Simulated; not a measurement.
**Single-point calculation, with input and output: C2H4N2O2 (charge +1)**

C2H4N2O2 (oxamide), charge +1, multiplicity 2, computed with MP2/ANO-RCC-VDZP, UHF, sfX2C.

The geometry is that of the parent species in another charge or spin state. The geometry comes from this level: PBE0-D4/def2-TZVP.

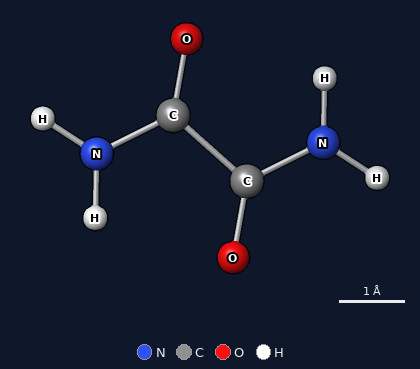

Fig. 1: The input geometry (ball-and-stick view, seen on its broad side). Bond lengths as drawn: C–C 1.54 Å, C–N 1.34 Å, C–O 1.21 Å and H–N 1.00 to 1.01 Å.

Input
```yaml
crystal:
  periodic: [false, false, false]
  atoms:
    - {symbol: "N", position_ang: [-0.153070, -1.753170, -0.204930]}
    - {symbol: C, position_ang: [0.489860, -0.586440, -0.099470]}
    - {symbol: O, position_ang: [1.691220, -0.413040, -0.146960]}
    - {symbol: C, position_ang: [-0.489870, 0.586440, 0.099420]}
    - {symbol: "N", position_ang: [0.153080, 1.753140, 0.205140]}
    - {symbol: O, position_ang: [-1.691240, 0.413070, 0.146690]}
    - {symbol: H, position_ang: [0.360830, -2.605300, -0.338200]}
    - {symbol: H, position_ang: [-1.158670, -1.745250, -0.146670]}
    - {symbol: H, position_ang: [-0.360840, 2.605290, 0.338200]}
    - {symbol: H, position_ang: [1.158680, 1.745240, 0.146770]}
basis:
  gaussian: {orbitals: ANO-RCC-VDZP.json}
total_charge: 1
magnetization: {spin_polarized: true, initial_magnetization: 1}
correlation: {method: mp2, frozen_orbitals: {C: 1, H: 0, "N": 1, O: 1}}
```

Hardware: 1 thread of AMD EPYC (Zen 5), 16 GiB of memory available, shared host.

Launched with:
```bash
dft run in.yaml --threads 1 --pin off --max-ram 3480MiB --events-out events.jsonl --progress --plain --runs-dir runs
```

The program's output
```
Functional definition: HF
  name "HF"
  exchange = exact_x
  correlation = 0
998 factors; integrals over basis functions are off by at most 9.1e-4 eV
mean field evaluation 1: about -9154.8954 eV, gradient 4.0e1 eV
mean field evaluation 2: about -9155.1342 eV, gradient 4.0e1 eV
mean field evaluation 4: about -9161.5323 eV, gradient 4.8e0 eV
mean field evaluation 8: about -9161.8016 eV, gradient 2.6e-1 eV
mean field evaluation 16: about -9161.8111 eV, gradient 2.9e-2 eV
mean field evaluation 32: about -9162.3322 eV, gradient 5.3e-4 eV
mean field evaluation 64: about -9161.8909 eV, gradient 3.6e0 eV
mean field evaluation 96: about -9162.1899 eV, gradient 6.1e-6 eV
mean field evaluation 128: about -9161.8112 eV, gradient 4.9e-3 eV
mean field -9162.33222008 eV, -336.7094986363 hartree, gradient 2.5e-6 eV, S^2 0.767095; 11 other end points of the search recorded, 0 dependent functions left out
6 core orbitals not correlated: weight in the atoms' cores, before any rotation towards them, 1.000 or more for the frozen orbitals, at most 0.000 for the correlated occupied ones
reference -9162.33222008 eV, -336.7094986363 hartree; 17, 16 occupied and 81, 82 virtual orbitals, 998 factors
second order -25.47974962 eV of doubles, -0.00000000 eV of singles
Total energy: -9187.81196971 eV, -337.6458621641 hartree
Relativity: scalar
```

Key numbers

- outcome: converged
- total energy: −337.645862 hartree
- SCF energy: −336.709499 hartree
- MP2 energy: −337.645862 hartree
- correlation energy: −0.936364 hartree
- basis functions: 104
- ⟨S²⟩: 0.767
- SCF solution under orbital rotations: stable
- wall time: 11 s
- peak memory: 0.32 GiB
